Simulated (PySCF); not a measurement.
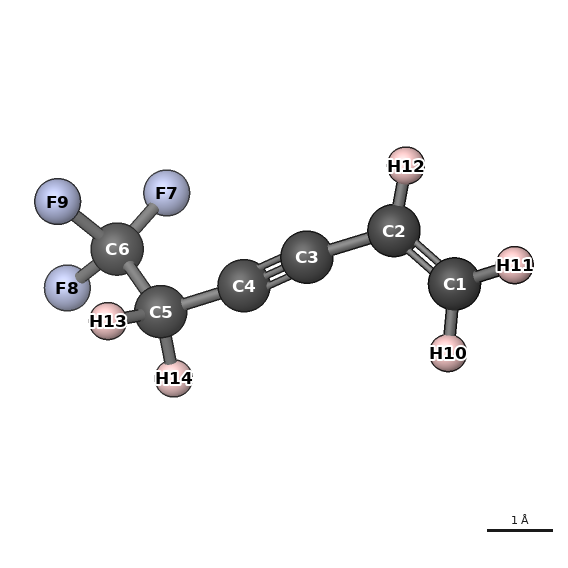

Orthographic view with a scale bar. Geometry: a frame of a GFN2-xTB molecular-dynamics simulation, not a minimum.

Write Cartesian coordinates in Å in the frame of the picture: x to the right, y up, z towards the viewer, origin at the mean of the atomic positions.

```xyz
14
C6H5F3
C    3.06  -0.21   1.48
C    2.11   0.62   1.07
C    0.75   0.20   0.59
C   -0.23  -0.24   0.05
C   -1.53  -0.64  -0.47
C   -2.20   0.33  -1.42
F   -1.43   1.21  -2.11
F   -2.98  -0.28  -2.34
F   -3.13   1.07  -0.75
H    2.96  -1.29   1.38
H    3.99   0.08   2.00
H    2.30   1.63   1.20
H   -2.35  -0.79   0.23
H   -1.32  -1.69  -0.92
```

The PBE0/pcSseg-1 NMR shielding run behind this (14 atoms in its input) took 19 s (wall time) on one thread of Arm Neoverse V2, with a peak memory of 0.81 GiB. The host was shared with other jobs, which can slow a run.
